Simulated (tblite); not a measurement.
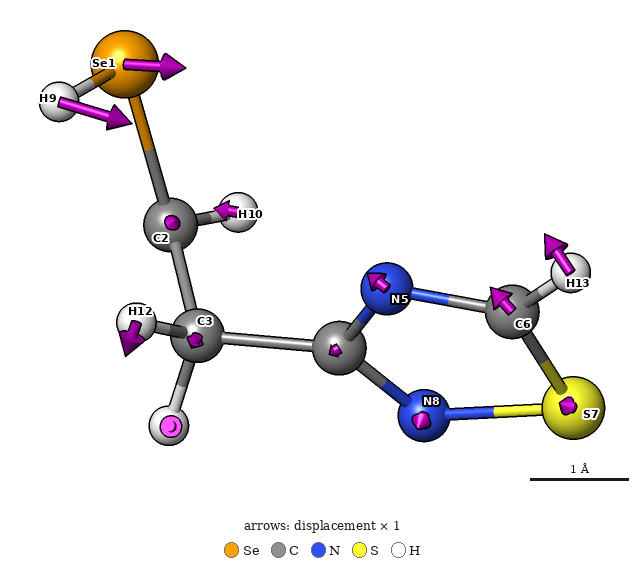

This is a relaxation of C$_{4}$H$_{5}$N$_{2}$SSe (multiplicity 2). The starting structure is drawn; purple arrows show the displacements, at their true length. The two geometries are superimposed by the best rigid fit.

The picture is a ball-and-stick view, seen from a free direction.

Theory: GFN2-xTB geometry optimisation, gas phase in tblite. 

Describe the change and its energy.

Answer. After 82 geometry steps the energy has fallen by 0.549 eV. An H atom moves most after the best rigid fit: 0.80 Å. Largest moves by element: H 0.80 Å, Se 0.69 Å, C 0.35 Å, N 0.29 Å, S 0.21 Å. Among the contacts that change: H–Se 1.544 → 1.451 Å, C–Se 1.931 → 1.848 Å, N–S 1.699 → 1.634 Å, C–S 1.687 → 1.729 Å. Among the angles between lasting bonds that change: C–Se–H 107.1° → 95.5°, C–C–C 114.3° → 106.7°, Se–C–C 115.2° → 119.8°. Among other motions, torsion angles change about C–C by about 30°, C–C by about 20°.

The GFN2-xTB geometry optimisation behind this (13 atoms in its input) needed 0.44 s of wall time on one thread of AMD EPYC 9R45, with a peak memory of 0.18 GiB. The host was shared, so the time is rough.
